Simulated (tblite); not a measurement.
# C5H18Si3: geometry relaxation (part 1 of 4)

C5H18Si3, computed with GFN2-xTB geometry optimisation, gas phase (tblite 0.8.0).

It belongs to a series of runs on one base structure; here: constitutional isomer.

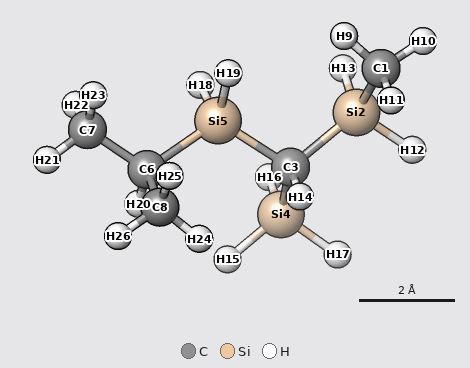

Figure 1. The structure as given in the input (ball-and-stick view, seen at a tilt; atoms are numbered from 1 in the order of the input).

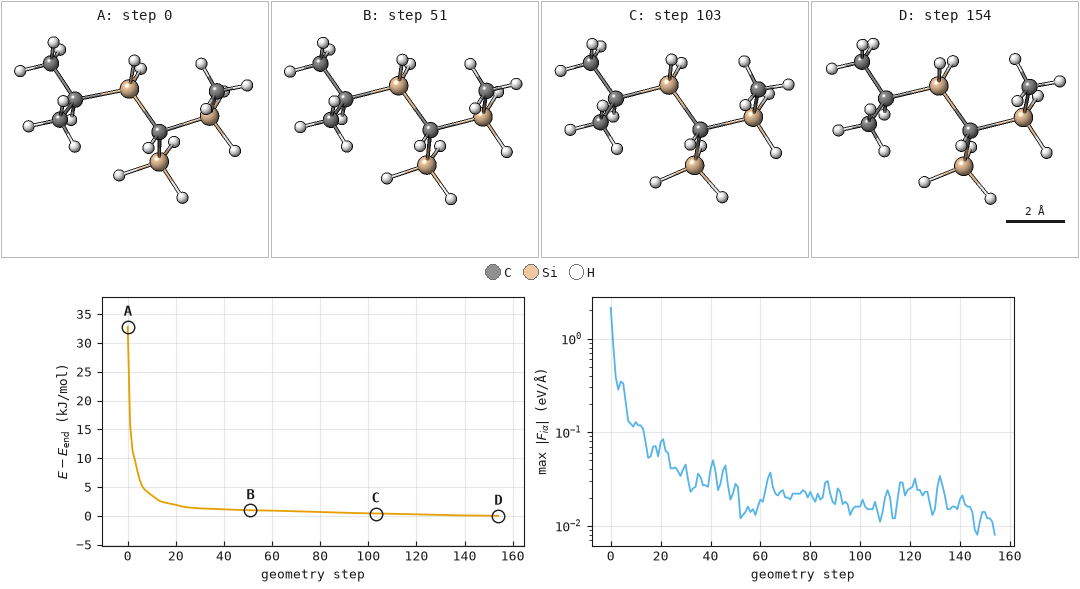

Figure 2. Frames of the relaxation (ball-and-stick view, seen at a tilt) above the curves, on which the letters mark them (steps are counted from 0).

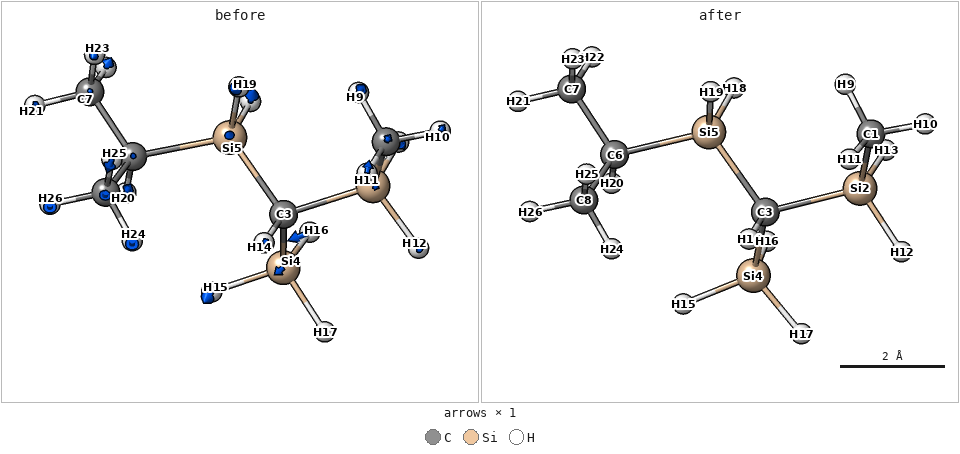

Figure 3. Before (left) and after (right) the relaxation, at one scale (ball-and-stick view, seen at a tilt). The blue arrows give the displacements, at true length. The largest moves after the best rigid fit, 0.48 Å, are those of H15 and H16. Largest moves by element: H 0.48 Å, C 0.30 Å, Si 0.26 Å. Among the contacts that change: C3–Si4 1.822 → 1.903 Å, Si2–C3 1.840 → 1.905 Å, C3–Si5 1.846 → 1.903 Å, C1–Si2 1.845 → 1.897 Å. Among the angles that change: Si4–C3–Si5 107.8° → 113.2°, Si4–C3–H14 111.4° → 106.5°, Si2–C3–H14 110.4° → 106.4°. The energy falls by 32.8 kJ/mol in 154 geometry steps. The largest force component goes from 2.1 to 0.008 eV/Å. (Atoms are counted from 1 in the order of the input.)

The input that produced these results follows, with the program's output.

Input file
```
{"job": {"kind": "relax", "xc": "GFN2-xTB", "basis": "xTB"}, "charge": 0, "multiplicity": 1}
C      2.868400     1.466600    -1.614800
Si     2.668900     0.010200    -0.500300
C      1.075600    -0.020700     0.419800
Si     1.164800    -1.369100     1.641500
Si    -0.278300    -0.422800    -0.768200
C     -2.038000    -0.247800    -0.027200
C     -3.135200    -0.602700    -1.034200
C     -2.295800     1.151000     0.562300
H      2.146900     1.437200    -2.437600
H      3.858900     1.496700    -2.045600
H      2.704200     2.403500    -1.069300
H      3.782700     0.081900     0.491100
H      2.882600    -1.238800    -1.259800
H      0.894100     0.944900     0.902600
H     -0.110000    -1.457800     2.412300
H      1.422300    -2.702800     1.049400
H      2.225500    -1.098800     2.656700
H     -0.139200    -1.793200    -1.339000
H     -0.225500     0.527700    -1.913500
H     -2.087400    -0.969200     0.803400
H     -4.125600    -0.551500    -0.551600
H     -3.006800    -1.619900    -1.416800
H     -3.134700     0.088400    -1.872400
H     -1.585100     1.392200     1.340200
H     -2.244900     1.927800    -0.209700
H     -3.309600     1.189700     1.014000
```

The first line tells a small driver script what to run in tblite; the rest is the geometry in Å.

Command:
```bash
OMP_NUM_THREADS=1 python <driver script> task.json out
```

Log
```
step      E/eV     max force
  0    -681.30699    2.594
  1    -681.48374    0.945
  2    -681.53051    0.390
  3    -681.54681    0.336
  4    -681.56617    0.382
  5    -681.58264    0.363
  6    -681.59375    0.215
  7    -681.59952    0.157
  8    -681.60320    0.135
  9    -681.60683    0.126
 10    -681.61009    0.135
 11    -681.61326    0.139
 12    -681.61660    0.145
 13    -681.61949    0.116
 14    -681.62145    0.088
 15    -681.62272    0.065
 16    -681.62372    0.069
 17    -681.62465    0.087
 18    -681.62552    0.081
 19    -681.62634    0.060
 20    -681.62727    0.083
 21    -681.62839    0.087
 22    -681.62962    0.080
 23    -681.63066    0.071
 24    -681.63135    0.045
 25    -681.63179    0.047
 26    -681.63215    0.049
 27    -681.63251    0.043
 28    -681.63292    0.040
 29    -681.63332    0.045
 30    -681.63363    0.046
 31    -681.63383    0.038
 32    -681.63395    0.026
 33    -681.63406    0.027
 34    -681.63420    0.029
 35    -681.63438    0.042
 36    -681.63461    0.047
 37    -681.63482    0.032
 38    -681.63499    0.033
 39    -681.63513    0.031
 40    -681.63530    0.047
 41    -681.63551    0.056
 42    -681.63572    0.041
 43    -681.63589    0.032
 44    -681.63606    0.036
 45    -681.63625    0.040
 46    -681.63645    0.045
 47    -681.63662    0.028
 48    -681.63672    0.022
 49    -681.63681    0.025
 50    -681.63692    0.028
 51    -681.63703    0.027
 52    -681.63711    0.016
 53    -681.63716    0.013
 54    -681.63720    0.014
 55    -681.63725    0.016
 56    -681.63731    0.018
 57    -681.63736    0.020
 58    -681.63742    0.016
 59    -681.63750    0.022
 60    -681.63761    0.025
 61    -681.63773    0.024
 62    -681.63785    0.025
 63    -681.63797    0.032
 64    -681.63812    0.037
 65    -681.63828    0.026
 66    -681.63840    0.022
 67    -681.63849    0.021
 68    -681.63857    0.024
 69    -681.63866    0.024
 70    -681.63874    0.024
 71    -681.63883    0.023
 72    -681.63892    0.023
 73    -681.63904    0.031
 74    -681.63918    0.030
 75    -681.63931    0.025
 76    -681.63943    0.023
 77    -681.63954    0.025
 78    -681.63967    0.030
 79    -681.63981    0.025
 80    -681.63995    0.025
 81    -681.64007    0.022
 82    -681.64018    0.021
 83    -681.64029    0.023
 84    -681.64040    0.023
 85    -681.64052    0.024
 86    -681.64070    0.031
 87    -681.64093    0.032
 88    -681.64114    0.026
 89    -681.64130    0.023
 90    -681.64143    0.023
 91    -681.64158    0.027
 92    -681.64174    0.029
 93    -681.64188    0.023
 94    -681.64197    0.024
 95    -681.64207    0.019
 96    -681.64217    0.017
 97    -681.64230    0.021
 98    -681.64237    0.022
 99    -681.64245    0.019
100    -681.64253    0.019
101    -681.64264    0.023
102    -681.64275    0.021
103    -681.64284    0.022
104    -681.64291    0.018
105    -681.64300    0.018
106    -681.64310    0.021
107    -681.64317    0.016
108    -681.64322    0.016
109    -681.64328    0.014
110    -681.64337    0.022
111    -681.64349    0.028
112    -681.64361    0.021
113    -681.64367    0.014
114    -681.64371    0.014
115    -681.64376    0.022
116    -681.64385    0.035
117    -681.64397    0.036
118    -681.64407    0.021
119    -681.64414    0.025
120    -681.64419    0.026
121    -681.64428    0.031
122    -681.64442    0.041
123    -681.64458    0.032
124    -681.64471    0.025
125    -681.64479    0.023
126    -681.64488    0.028
127    -681.64497    0.030
128    -681.64506    0.019
129    -681.64513    0.017
130    -681.64520    0.018
131    -681.64530    0.033
132    -681.64553    0.044
133    -681.64576    0.037
134    -681.64594    0.026
135    -681.64603    0.017
136    -681.64609    0.017
137    -681.64616    0.019
138    -681.64624    0.023
139    -681.64631    0.020
140    -681.64637    0.020
141    -681.64642    0.021
142    -681.64649    0.017
143    -681.64656    0.018
144    -681.64662    0.017
145    -681.64667    0.014
146    -681.64670    0.013
147    -681.64674    0.011
148    -681.64677    0.012
149    -681.64681    0.014
150    -681.64685    0.014
151    -681.64690    0.016
152    -681.64695    0.013
153    -681.64699    0.012
154    -681.64702    0.010
```

Trajectory as extended XYZ (Å, eV, eV/Å), 31 of the 155 frames kept, from step=0 to step=154
```
26
Properties=species:S:1:pos:R:3:forces:R:3 step=0 energy=-681.30699
C     2.8684    1.4666   -1.6148   -0.3800   1.0230  -0.6440
Si    2.6689    0.0102   -0.5003    1.7140  -0.7650   0.2160
C     1.0756   -0.0207    0.4198   -0.3470   1.0650  -0.0240
Si    1.1648   -1.3691    1.6415    0.0240  -1.4800   2.1300
Si   -0.2783   -0.4228   -0.7682   -1.3670   0.0260  -1.3580
C    -2.0380   -0.2478   -0.0272    0.0740   0.0890   0.1760
C    -3.1352   -0.6027   -1.0342   -0.1790  -0.1740   0.3380
C    -2.2958    1.1510    0.5623   -0.6340  -0.1850  -0.1580
H     2.1469    1.4372   -2.4376    0.2090   0.0800   0.1680
H     3.8589    1.4967   -2.0456    0.0880   0.0630  -0.0520
H     2.7042    2.4035   -1.0693    0.0960  -0.2120  -0.2320
H     3.7827    0.0819    0.4911   -0.1670  -0.0180  -0.1540
H     2.8826   -1.2388   -1.2598   -0.0920   0.1120   0.0480
H     0.8941    0.9449    0.9026    0.0230  -0.1650  -0.0390
H    -0.1100   -1.4578    2.4123    0.2970   0.0000  -0.1840
H     1.4223   -2.7028    1.0494   -0.0460   0.3520   0.0620
H     2.2255   -1.0988    2.6567   -0.2620  -0.0880  -0.3180
H    -0.1392   -1.7932   -1.3390   -0.0090   0.3050   0.1710
H    -0.2255    0.5277   -1.9135   -0.0230  -0.1360   0.1000
H    -2.0874   -0.9692    0.8034   -0.1670   0.1330  -0.1170
H    -4.1256   -0.5515   -0.5516    0.3380   0.0010  -0.1770
H    -3.0068   -1.6199   -1.4168    0.0430   0.2450   0.0600
H    -3.1347    0.0884   -1.8724    0.0620  -0.0060  -0.0020
H    -1.5851    1.3922    1.3402    0.1730  -0.0030   0.1150
H    -2.2449    1.9278   -0.2097    0.0060  -0.2580   0.1380
H    -3.3096    1.1897    1.0140    0.5270  -0.0030  -0.2640
26
Properties=species:S:1:pos:R:3:forces:R:3 step=5 energy=-681.58264
C     2.8699    1.4912   -1.6359    0.0100   0.0250   0.0060
Si    2.7396   -0.0070   -0.4888   -0.1440  -0.0110   0.0570
C     1.0614   -0.0459    0.4125    0.0980   0.0520  -0.0450
Si    1.1529   -1.4102    1.7312   -0.0330   0.1450  -0.1270
Si   -0.3381   -0.4004   -0.8280    0.2780   0.0590   0.1360
C    -2.0525   -0.2452   -0.0205    0.0970  -0.0460   0.0050
C    -3.1396   -0.6022   -1.0216   -0.0760  -0.0250  -0.0270
C    -2.3022    1.1399    0.5617   -0.0780   0.0380   0.0050
H     2.1474    1.4508   -2.4477    0.0920   0.0060   0.0780
H     3.8658    1.5240   -2.0657   -0.0390   0.1050  -0.0770
H     2.7092    2.4161   -1.0865    0.0240  -0.0300  -0.0900
H     3.8161    0.0807    0.5095    0.0550  -0.0100  -0.0280
H     2.8825   -1.2477   -1.2679    0.0570   0.0740   0.0360
H     0.8950    0.9292    0.8985    0.0400  -0.3320  -0.1420
H    -0.1228   -1.4708    2.4329   -0.0970  -0.0700   0.1840
H     1.4207   -2.6826    1.0584   -0.0080  -0.0240   0.0830
H     2.2346   -1.1072    2.6657    0.0130  -0.0360   0.1010
H    -0.1483   -1.7706   -1.3295   -0.0890   0.0310  -0.0560
H    -0.2380    0.5410   -1.9476   -0.1000   0.0560  -0.1170
H    -2.1083   -0.9623    0.8028   -0.0340  -0.0520   0.0450
H    -4.1208   -0.5511   -0.5564   -0.1120  -0.0010   0.0130
H    -2.9978   -1.6064   -1.4102    0.0180  -0.0550   0.0100
H    -3.1268    0.0836   -1.8630   -0.0020   0.0810  -0.0530
H    -1.5801    1.3825    1.3354    0.0680  -0.0270   0.0390
H    -2.2448    1.9038   -0.2086    0.0280   0.0280  -0.0880
H    -3.2962    1.1894    1.0025   -0.0650   0.0190   0.0520
26
Properties=species:S:1:pos:R:3:forces:R:3 step=10 energy=-681.61009
C     2.8797    1.4954   -1.6362    0.0250   0.0430  -0.0300
Si    2.7542   -0.0032   -0.4858    0.0210   0.0480  -0.0520
C     1.0795   -0.0685    0.3997   -0.0550  -0.0360   0.0350
Si    1.1390   -1.4047    1.7464   -0.0040  -0.0380  -0.0090
Si   -0.3249   -0.3852   -0.8343   -0.1280  -0.0410   0.0060
C    -2.0500   -0.2485   -0.0188   -0.0510   0.0150  -0.0140
C    -3.1452   -0.6022   -1.0223    0.0300   0.0080   0.0050
C    -2.3063    1.1404    0.5621    0.0370  -0.0250  -0.0060
H     2.1569    1.4517   -2.4422   -0.0560  -0.0470  -0.0210
H     3.8636    1.5522   -2.0877    0.0540   0.0020  -0.0140
H     2.7140    2.4243   -1.1021   -0.0040   0.0510   0.0470
H     3.8343    0.0783    0.5047    0.0730   0.0140   0.0260
H     2.8984   -1.2358   -1.2639    0.0770  -0.0420  -0.0510
H     0.9007    0.8907    0.8841    0.0260   0.0870   0.0320
H    -0.1320   -1.4873    2.4737    0.0430   0.0110   0.0390
H     1.4158   -2.6804    1.0852   -0.0240  -0.0630   0.0640
H     2.2281   -1.1184    2.6855   -0.0550   0.0050   0.0410
H    -0.1713   -1.7551   -1.3428   -0.0360  -0.0160  -0.0830
H    -0.2656    0.5506   -1.9718   -0.0440  -0.0010   0.0370
H    -2.1169   -0.9681    0.8058    0.0440   0.0190  -0.0460
H    -4.1327   -0.5521   -0.5600    0.0580  -0.0020  -0.0210
H    -2.9961   -1.6093   -1.4065   -0.0270   0.0300  -0.0110
H    -3.1277    0.0907   -1.8626   -0.0140  -0.0370   0.0270
H    -1.5747    1.3746    1.3339   -0.0270   0.0180  -0.0200
H    -2.2409    1.8977   -0.2187   -0.0110  -0.0160   0.0410
H    -3.3009    1.1948    1.0081    0.0460   0.0130  -0.0200
26
Properties=species:S:1:pos:R:3:forces:R:3 step=15 energy=-681.62272
C     2.8898    1.5102   -1.6428   -0.0250  -0.0510   0.0320
Si    2.7679    0.0053   -0.4931    0.0220  -0.0450   0.0300
C     1.0824   -0.0802    0.3940    0.0200  -0.0070  -0.0140
Si    1.1308   -1.4111    1.7526    0.0180  -0.0230   0.0300
Si   -0.3350   -0.3898   -0.8364    0.0310  -0.0090  -0.0440
C    -2.0536   -0.2487   -0.0209    0.0120  -0.0110   0.0080
C    -3.1455   -0.6023   -1.0240   -0.0240   0.0000  -0.0020
C    -2.3040    1.1386    0.5610    0.0020   0.0140   0.0070
H     2.1538    1.4403   -2.4378    0.0150   0.0530  -0.0010
H     3.8716    1.5717   -2.1041   -0.0450   0.0030   0.0250
H     2.7174    2.4383   -1.1044    0.0040  -0.0190  -0.0430
H     3.8564    0.0818    0.4975   -0.0260   0.0250  -0.0190
H     2.9359   -1.2295   -1.2724    0.0340   0.0330  -0.0160
H     0.9130    0.8836    0.8806   -0.0050  -0.0030  -0.0110
H    -0.1223   -1.4932    2.5123   -0.0050   0.0360  -0.0330
H     1.4035   -2.7044    1.1256   -0.0250  -0.0390   0.0190
H     2.2022   -1.1234    2.7105    0.0090   0.0310   0.0100
H    -0.2008   -1.7492   -1.3813   -0.0060  -0.0020  -0.0280
H    -0.2997    0.5539   -1.9684    0.0050   0.0230   0.0310
H    -2.1094   -0.9715    0.7986   -0.0230  -0.0100   0.0310
H    -4.1314   -0.5531   -0.5643   -0.0290   0.0060   0.0370
H    -3.0024   -1.6083   -1.4101    0.0130  -0.0040  -0.0190
H    -3.1327    0.0906   -1.8621    0.0130   0.0030  -0.0230
H    -1.5737    1.3755    1.3314    0.0270   0.0010   0.0060
H    -2.2398    1.8955   -0.2182    0.0050   0.0150  -0.0100
H    -3.2953    1.2019    1.0094   -0.0180  -0.0190  -0.0020
26
Properties=species:S:1:pos:R:3:forces:R:3 step=21 energy=-681.62839
C     2.8835    1.5051   -1.6391   -0.0070   0.0660  -0.0430
Si    2.7767   -0.0009   -0.4930   -0.0540   0.0060  -0.0060
C     1.0895   -0.0985    0.3906   -0.0360   0.0080  -0.0440
Si    1.1341   -1.4201    1.7617   -0.0060   0.0390  -0.0250
Si   -0.3347   -0.3968   -0.8431    0.0260   0.0040   0.0310
C    -2.0530   -0.2520   -0.0204    0.0250  -0.0070  -0.0030
C    -3.1487   -0.6013   -1.0224    0.0010  -0.0090  -0.0100
C    -2.2997    1.1375    0.5603   -0.0070   0.0010  -0.0020
H     2.1525    1.4513   -2.4386   -0.0330  -0.0350  -0.0110
H     3.8628    1.5733   -2.1005    0.0410  -0.0310  -0.0100
H     2.7162    2.4383   -1.1112   -0.0230   0.0060   0.0670
H     3.8620    0.0964    0.4941    0.0140   0.0130   0.0310
H     2.9730   -1.2184   -1.2876    0.0190  -0.0270  -0.0130
H     0.9171    0.8714    0.8705    0.0100  -0.0840  -0.0210
H    -0.1225   -1.4759    2.5132   -0.0500   0.0250   0.0000
H     1.3853   -2.7300    1.1590    0.0060  -0.0070   0.0190
H     2.1948   -1.1111    2.7248    0.0290   0.0020  -0.0050
H    -0.2154   -1.7478   -1.4153    0.0100   0.0240  -0.0030
H    -0.3103    0.5717   -1.9546    0.0260   0.0090   0.0250
H    -2.1155   -0.9717    0.8023    0.0030  -0.0030  -0.0010
H    -4.1333   -0.5516   -0.5581   -0.0010   0.0030  -0.0010
H    -3.0054   -1.6044   -1.4157   -0.0050  -0.0300   0.0170
H    -3.1336    0.0891   -1.8626   -0.0070   0.0400   0.0040
H    -1.5673    1.3755    1.3284    0.0120  -0.0110   0.0140
H    -2.2373    1.8963   -0.2174    0.0040  -0.0050  -0.0200
H    -3.2919    1.1973    1.0080    0.0030   0.0010   0.0110
26
Properties=species:S:1:pos:R:3:forces:R:3 step=26 energy=-681.63215
C     2.8769    1.5095   -1.6415    0.0060  -0.0260   0.0150
Si    2.7791   -0.0025   -0.4994    0.0110  -0.0060  -0.0120
C     1.0929   -0.1183    0.3793    0.0080  -0.0090   0.0160
Si    1.1332   -1.4208    1.7668   -0.0180  -0.0070  -0.0010
Si   -0.3343   -0.4010   -0.8461   -0.0280   0.0000  -0.0020
C    -2.0507   -0.2553   -0.0206   -0.0210   0.0000   0.0000
C    -3.1489   -0.6014   -1.0224   -0.0030   0.0040   0.0100
C    -2.2956    1.1356    0.5592    0.0070  -0.0110   0.0030
H     2.1448    1.4534   -2.4410    0.0070   0.0020   0.0180
H     3.8606    1.5665   -2.0979   -0.0220   0.0420  -0.0110
H     2.7090    2.4368   -1.1012    0.0040  -0.0150  -0.0150
H     3.8600    0.1109    0.4953   -0.0230   0.0010  -0.0010
H     3.0033   -1.2138   -1.2989    0.0010  -0.0110   0.0100
H     0.9196    0.8476    0.8607    0.0010   0.0210   0.0100
H    -0.1334   -1.4527    2.5071   -0.0050   0.0230   0.0010
H     1.3733   -2.7450    1.1900    0.0120   0.0080   0.0180
H     2.1959   -1.1012    2.7275   -0.0100  -0.0090  -0.0280
H    -0.2203   -1.7405   -1.4398    0.0100  -0.0120  -0.0140
H    -0.3068    0.5885   -1.9366    0.0200   0.0200  -0.0100
H    -2.1189   -0.9723    0.8042    0.0240  -0.0110  -0.0150
H    -4.1322   -0.5499   -0.5549    0.0020   0.0000  -0.0010
H    -3.0097   -1.6065   -1.4145   -0.0030   0.0190  -0.0010
H    -3.1360    0.0954   -1.8587    0.0050  -0.0170   0.0110
H    -1.5617    1.3719    1.3274   -0.0010  -0.0030  -0.0090
H    -2.2341    1.8936   -0.2203    0.0030  -0.0170   0.0090
H    -3.2869    1.1940    1.0096    0.0120   0.0130   0.0000
```

Timing: the GFN2-xTB geometry optimisation behind this (26 atoms in its input) took 6.6 s (wall time) on one thread of Intel Xeon at 2.5 GHz, with a peak memory of 0.18 GiB. The host was shared with other jobs, which can slow a run.
